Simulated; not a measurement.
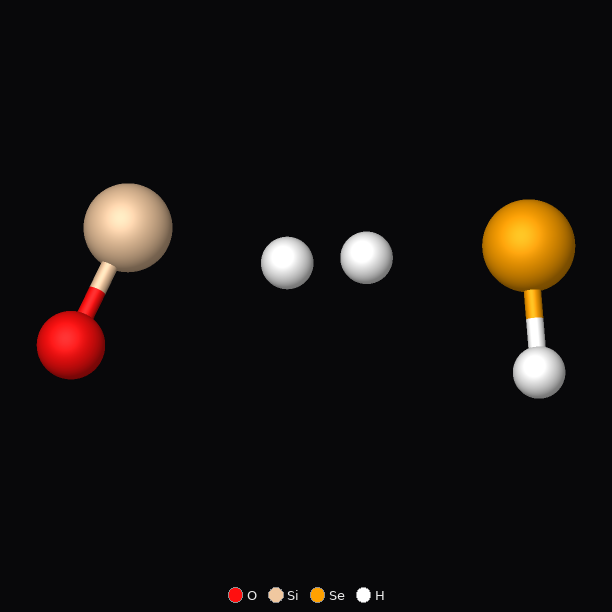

State: charge −1, singlet. The geometry was computed by an optimisation with PBE0-D4/def2-TZVPD. No frequency run is at hand to confirm it as a minimum. Properties computed with RKS PBE0-D4/def2-TZVPPD.

Q: Give the HOMO energy (Kohn–Sham orbital) at this level.

A: −1.55 eV.

Run time: the PBE0-D4/def2-TZVPPD run behind this (6 atoms in its input) needed 4.6 s of wall time on 2 threads of Arm Neoverse V1. The host was shared with other jobs. The program was a development build.
